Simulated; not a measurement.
## SiPbS3 (model cell, started as cubic perovskite with Si in the octahedra), mode at Γ of 25.0i cm⁻¹, pattern of space group no. 8: energy from the parent against largest atomic shift, fitted and tested on a withheld row

System: SiPbS3 (model cell, started as cubic perovskite with Si in the octahedra), mode at Γ of 25.0i cm⁻¹, pattern of space group no. 8, 2 Pb, 2 Si and 6 S in the cell. Cell as run: a = 6.050, b = 6.050, c = 5.618 Å, angles 90.0, 90.0, 90.0°, 10 atoms. From the study “What SiPbS3 in P4bm, a phase reached by a soft mode distorts into”.

Method: DFT PBEsol, scalar-relativistic, plane waves, PAW; PAW set soft_1. Settings shared by all rows: cutoff 420 eV, 4×4×4 k-mesh. How so shallow a well moves with the k mesh was not tested. Of the 2 patterns followed to their end from this parent, this one ends 0.563 meV/atom above the lowest, Pc. Another end point lies within 1 meV/atom; how such a difference moves with mesh and cutoff was not tested. Each path keeps the symmetry of its pattern, so a lower phase may lie along a pattern not tried. Spin-orbit coupling is left out, which can matter for the heavy elements here. The starting cell was built on a prototype and not taken from a measurement, so the phase need not exist.

The table, with one value held back:

```csv
largest atomic shift (Å),energy from the parent (meV/atom)
0,0.000
0.04,?
0.08,-0.074
0.14,-0.173
0.22,-0.144
0.32,0.828
0.45,5.876
```

**Question.** What energy from the parent should the row at largest atomic shift = 0.04 Å hold? Fit a suitable law to the other rows.

**Law.** Measured from the parent, where it is zero, the energy is expanded in even powers of the amplitude, as for a mode whose two signs are alike. In symbols, E = c2 u² + c4 u⁴ + c6 u⁶, with energy from the parent in meV/atom.

**Fit.** Least squares on 5 rows gives c2 = -12.767, c4 = 200.895 and c6 = 26.8999.

```csv
largest atomic shift (Å),computed,fit,computed − fit
0.08,-0.074,-0.0735,-0.0005
0.14,-0.173,-0.1729,-0.0001
0.22,-0.144,-0.1443,0.0003
0.32,0.828,0.8281,-0.0001
0.45,5.876,5.8760,0.0000
```

The quadratic term is negative, so the parent is unstable along this mode; the fit's minimum lies at u = 0.178 Å, 0.202 meV/atom down.

**Prediction.** At largest atomic shift = 0.04 Å the law predicts -0.0199 meV/atom. The computed value is -0.020 meV/atom, within one unit of its last digit of the prediction. The row lies between zero, where the law vanishes, and the first fitted row, so this is an interpolation. The miss is of the size of the rounding of the printed values.

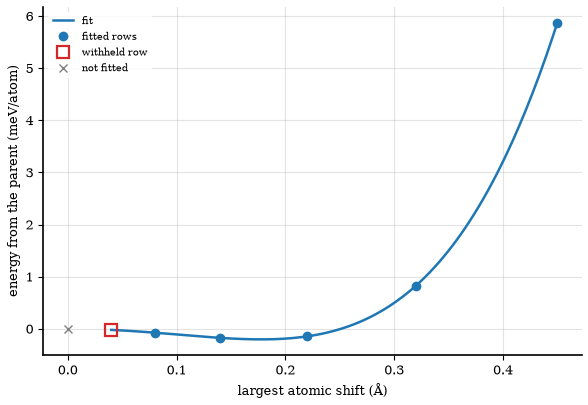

The rows, the fitted law and the withheld row.

Measured cost of this study's runs, whether or not they are used above (PBEsol, SiPbS3, cutoff 420 eV), all on 8 threads of Arm Neoverse V2, shared host:

| run | atoms | k-mesh | q-mesh | runs | wall time |
| --- | --- | --- | --- | --- | --- |
| SCF | 5 | 4×4×4 | – | 1 | 0.46 s |
| cell relaxation | 5 | 4×4×4 to 8×8×8 | – | 3 | 1.7 to 3 s each |
| DFPT phonons | 5 | 8×8×8 | various | 2 | 17 s to 6.2 min each |
| SCF | 10 | 4×4×4 to 8×6×6 | – | 23 | 1.8 to 4.2 s each |
| cell relaxation | 10 | 4×4×4 to 8×6×6 | – | 4 | 10 to 62 s each |
| DFPT phonons | 10 | 4×4×4 to 6×6×6 | – | 2 | 75 s to 2.8 min each |
| SCF | 20 | 6×6×6 | – | 8 | 8.6 to 12 s each |
| cell relaxation | 20 | 6×6×6 | – | 1 | 98 s |

[Logs are printed without paths, hosts, clocks, repeated set-up lines and the standing remarks that a program may print on its own settings, such as how far it seeks lower states.]

[Hosts, paths, dates, database ids (printed as entryN), source tags and the programs' standing remarks are cut or masked in the printed files.]
